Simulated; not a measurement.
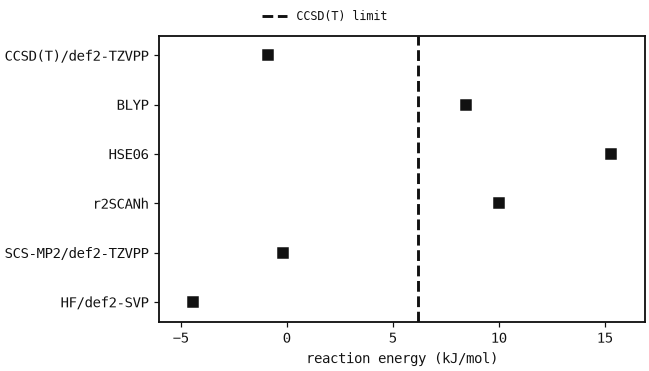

Electronic reaction energy of SiH₄TeO (O[SiH2][TeH]) + BNH₄ (BN) → BSiNH₆O (BN[SiH2]O) + H₂Te ([TeH2]) (SMILES in brackets) at several levels (functionals in def2-TZVPP unless a basis is named), isolated molecules at PBE0-D4 triple-zeta geometries, minima by their frequencies, no zero-point or thermal terms. The line is frozen-core CCSD(T) at the basis limit (MP2 extrapolated from triple and quadruple zeta, plus CCSD(T) less MP2 in a smaller set). The distance of CCSD(T)/def2-TZVPP, SCS-MP2/def2-TZVPP and HF/def2-SVP to the limit includes basis error. Core potentials past Kr. The limit lies 7.1 kJ/mol from CCSD(T)/def2-TZVPP, so the line itself is uncertain by a part of that.

What range do the values span, the line included?

From −4.4 kJ/mol (HF/def2-SVP) to 15.3 kJ/mol (HSE06).

Give the values.

```
             level  kJ/mol  less CCSD(T) limit
CCSD(T)/def2-TZVPP    −0.9                −7.1
              BLYP     8.4                 2.2
             HSE06    15.3                 9.1
           r2SCANh    10.0                 3.8
SCS-MP2/def2-TZVPP    −0.2                −6.4
       HF/def2-SVP    −4.4               −10.6
     CCSD(T) limit     6.2                 0.0
```

Caveats: outer-core shells are correlated without core-valence functions, which makes the correlated values less sure; spin-orbit coupling is left out, and with Te it can shift these values; one conformer of each flexible molecule.
